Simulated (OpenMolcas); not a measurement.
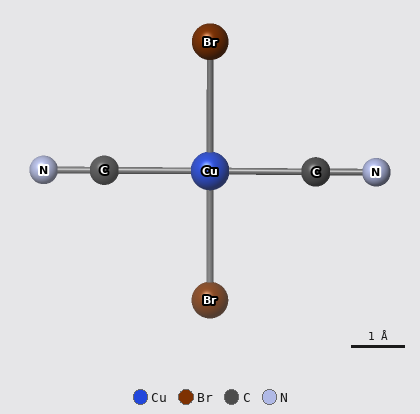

Fig. 1: The input geometry (ball-and-stick view, seen on its broad side). Sticks mark near contacts. Bond lengths as drawn: Br–Cu 2.49 Å, C–Cu 2.03 Å and C–N 1.16 Å.

# Single-point calculation, with input and output: C$_{2}$Br$_{2}$CuN$_{2}$ (charge −2) (part 1 of 2)

The run: single-point calculation of C$_{2}$Br$_{2}$CuN$_{2}$, charge −2, multiplicity 2. Method and program: NEVPT2/ANO-RCC-VDZ, DKH2 (OpenMolcas 26.06).

The geometry comes from this level: GFN1-xTB.

### The input
```
>>> EXPORT MOLCAS_PRINT=2
&GATEWAY
Coord
7
bohr
Cu     0.00134171    -0.00041574     0.00854156
Br     4.70938648     0.03688745     0.05793900
C     -0.03059467     3.83735346    -0.01611936
N     -0.04227317     6.03485928    -0.02947973
Br    -4.70615504    -0.03618826    -0.02817582
C      0.02594594    -3.83767471     0.01409736
N      0.04234876    -6.03482148    -0.00678412
Basis=ANO-RCC-VDZ
Group=NoSym
RICD
&SEWARD
&RASSCF
FileOrb=$CurrDir/step2.RasOrb
Spin=2
Nactel=9 0 0
Inactive=59
Ras2=5
OrbListing=Nothing
&CASPT2
SC-NEVPT2
```

Machine: 1 thread of Arm Neoverse V2, 24 GiB of memory available, shared host.

Launched with:
```bash
export MOLCAS_MEM=1860
pymolcas step8.input > step8.log
```

### Log
```
--- Start Module: gateway ---

                                              &GATEWAY

                       available to each process: 1.9 GB of memory, 1 thread

++    Symmetry information:
      ---------------------

                    Character Table for C1

                             E
                    a        1  x, y, xy, Rz, z, xz, Ry, yz, Rx, I
--

++    Basis set information:
      ----------------------

      Basis set label: CU.ANO-RCC...5S4P2D.

      Electronic valence basis set:
      ------------------
      Associated Effective Charge  29.000000 au
      Associated Actual Charge     29.000000 au
      Nuclear Model: Point charge

      Shell  nPrim  nBasis  Cartesian Spherical Contaminant
         s      21       5        X
         p      15       4        X
         d      10       2                 X

      Basis set label: BR.ANO-RCC...5S4P1D.

      Electronic valence basis set:
      ------------------
      Associated Effective Charge  35.000000 au
      Associated Actual Charge     35.000000 au
      Nuclear Model: Point charge

      Shell  nPrim  nBasis  Cartesian Spherical Contaminant
         s      20       5        X
         p      17       4        X
         d      11       1                 X

      Basis set label: C.ANO-RCC...3S2P.

      Electronic valence basis set:
      ------------------
      Associated Effective Charge   6.000000 au
      Associated Actual Charge      6.000000 au
      Nuclear Model: Point charge

      Shell  nPrim  nBasis  Cartesian Spherical Contaminant
         s      14       3        X
         p       9       2        X

      Basis set label: N.ANO-RCC...3S2P.

      Electronic valence basis set:
      ------------------
      Associated Effective Charge   7.000000 au
      Associated Actual Charge      7.000000 au
      Nuclear Model: Point charge

      Shell  nPrim  nBasis  Cartesian Spherical Contaminant
         s      14       3        X
         p       9       2        X

      Basis set label: BR.ANO-RCC...5S4P1D.

      Electronic valence basis set:
      ------------------
      Associated Effective Charge  35.000000 au
      Associated Actual Charge     35.000000 au
      Nuclear Model: Point charge

      Shell  nPrim  nBasis  Cartesian Spherical Contaminant
         s      20       5        X
         p      17       4        X
         d      11       1                 X

      Basis set label: C.ANO-RCC...3S2P.

      Electronic valence basis set:
      ------------------
      Associated Effective Charge   6.000000 au
      Associated Actual Charge      6.000000 au
      Nuclear Model: Point charge

      Shell  nPrim  nBasis  Cartesian Spherical Contaminant
         s      14       3        X
         p       9       2        X

      Basis set label: N.ANO-RCC...3S2P.

      Electronic valence basis set:
      ------------------
      Associated Effective Charge   7.000000 au
      Associated Actual Charge      7.000000 au
      Nuclear Model: Point charge

      Shell  nPrim  nBasis  Cartesian Spherical Contaminant
         s      14       3        X
         p       9       2        X
--

++    Molecular structure info:
      -------------------------

                    ************************************************
                    **** Cartesian Coordinates / bohr, angstrom ****
                    ************************************************

     Center  Label                x              y              z                     x              y              z
        1      CU1              0.001342      -0.000416       0.008542              0.000710      -0.000220       0.004520
        2      BR2              4.709386       0.036887       0.057939              2.492100       0.019520       0.030660
        3      C3              -0.030595       3.837353      -0.016119             -0.016190       2.030640      -0.008530
        4      N4              -0.042273       6.034859      -0.029480             -0.022370       3.193510      -0.015600
        5      BR5             -4.706155      -0.036188      -0.028176             -2.490390      -0.019150      -0.014910
        6      C6               0.025946      -3.837675       0.014097              0.013730      -2.030810       0.007460
        7      N7               0.042349      -6.034821      -0.006784              0.022410      -3.193490      -0.003590

                    ***************************************
                    *    InterNuclear Distances / bohr    *
                    ***************************************

               1 CU1           2 BR2           3 C3            4 N4            5 BR5           6 C6
    1 CU1      0.000000
    2 BR2      4.708452        0.000000
    3 C3       3.837981        6.075891        0.000000
    4 N4       6.035552        7.652554        2.197577        0.000000
    5 BR5      4.707776        9.416219        6.071683        7.655679        0.000000
    6 C6       3.837342        6.078550        7.675296        9.872866        6.070080        0.000000
    7 N7       6.034565        7.658399        9.872449       12.069999        7.650644        2.197307

               7 N7
    7 N7       0.000000

                    *******************************************
                    *    InterNuclear Distances / angstrom    *
                    *******************************************

               1 CU1           2 BR2           3 C3            4 N4            5 BR5           6 C6
    1 CU1      0.000000
    2 BR2      2.491605        0.000000
    3 C3       2.030972        3.215223        0.000000
    4 N4       3.193877        4.049557        1.162908        0.000000
    5 BR5      2.491248        4.982848        3.212996        4.051211        0.000000
    6 C6       2.030634        3.216630        4.061592        5.224496        3.212148        0.000000
    7 N7       3.193354        4.052650        5.224275        6.387168        4.048546        1.162765

               7 N7
    7 N7       0.000000
--

            Nuclear Potential Energy           1041.02923873 au

--- Stop Module: gateway /rc=_RC_ALL_IS_WELL_ ---
--- Module gateway spent 5 seconds ---

--- Start Module: seward ---

                                              &SEWARD

                       available to each process: 1.9 GB of memory, 1 thread

               SEWARD will generate:
                  Multipole Moment integrals up to order  2
                  Kinetic Energy integrals
                  Nuclear Attraction integrals (point charge)
                  One-Electron Hamiltonian integrals
                  Velocity integrals
                  Relativistic Douglas-Kroll-Hess integrals:
                    - Parametrization         : EXP
                    - DKH order of Hamiltonian: 2
                    - DKH order of Properties : 0
                         - multipole moment operators
                         - electric potential operators
                         - contact operators
                  Orbital angular momentum around (  0.0010   0.0001   0.0086 )
                  Velocity quadrupole around (  0.0010   0.0001   0.0086 )
                  Atomic mean-field integrals
                  RI decomposed two-electron repulsion integrals stored Cholesky style
                   - acCD auxiliary basis
                   - CD Threshold:   1.00E-04

                   Integrals are discarded if absolute value <: 1.00E-14
                   Integral cutoff threshold is set to       <: 1.00E-16

            Nuclear Potential Energy           1041.02923873 au

      Basis set specifications :
      Symmetry species         a
      Basis functions          107

--- Stop Module: seward /rc=_RC_ALL_IS_WELL_ ---
--- Module seward spent 5 seconds ---

--- Start Module: rasscf ---

                                              &RASSCF

                       available to each process: 1.9 GB of memory, 1 thread

      Header of the ONEINT file:
      --------------------------

      OrdInt status: non-squared

      Cartesian coordinates in angstrom:
      -----------------------------------------------------
      No.  Label        X            Y            Z
      -----------------------------------------------------
       1   CU1        0.00071000  -0.00022000   0.00452000
       2   BR2        2.49210000   0.01952000   0.03066000
       3   C3        -0.01619000   2.03064000  -0.00853000
       4   N4        -0.02237000   3.19351000  -0.01560000
       5   BR5       -2.49039000  -0.01915000  -0.01491000
       6   C6         0.01373000  -2.03081000   0.00746000
       7   N7         0.02241000  -3.19349000  -0.00359000
      -----------------------------------------------------
      Nuclear repulsion energy = 1041.02923873

++    Wave function specifications:
      -----------------------------

      Number of closed shell electrons         118
      Number of electrons in active shells       9
      Max number of holes in RAS1 space          0
      Max nr of electrons in RAS3 space          0
      Number of inactive orbitals               59
      Number of active orbitals                  5
      Number of secondary orbitals              43
      Spin quantum number                      0.5
      State symmetry                             1
--

++    Orbital specifications:
      -----------------------

      Symmetry species                           1
                                                 a
      Frozen orbitals                            0
      Inactive orbitals                         59
      Active orbitals                            5
      RAS1 orbitals                              0
      RAS2 orbitals                              5
      RAS3 orbitals                              0
      Secondary orbitals                        43
      Deleted orbitals                           0
      Number of basis functions                107
--

++    CI expansion specifications:
      ----------------------------

      Number of CSFs                             5
      Number of determinants                     5
      Number of root(s) required                 1
      Root chosen for geometry opt.              1
      CI root used                               1

      highest root included in the CI            1
      max. size of the explicit Hamiltonian      5
--

++    Optimization specifications:
      ----------------------------

      RASSCF algorithm: LK RI/DF
      Maximum number of macro iterations       200
      Maximum number of SX iterations          100
      Threshold for RASSCF energy            1.000E-08
      Threshold for max MO rotation          1.000E-01
      Threshold for max BLB element          1.000E-04
      Level shift parameter                  5.000E-01
      Make Quasi-Newton update
--

      The MO-coefficients are taken from the file:
      step2.RasOrb
      Title: RASSCF average (pseudo-natural) orbitals

      Total molecular charge   -2.00

      ************************************************************************************************************************
      *                                            Wave function control section                                             *
      ************************************************************************************************************************

                                         RASSCF iterations: Energy and convergence statistics
                                         ----------------------------------------------------
```

Timing: the OpenMolcas run behind this (7 atoms in its input) needed 20 s on one thread of Arm Neoverse V2. The machine was shared with other jobs, which can slow a run.
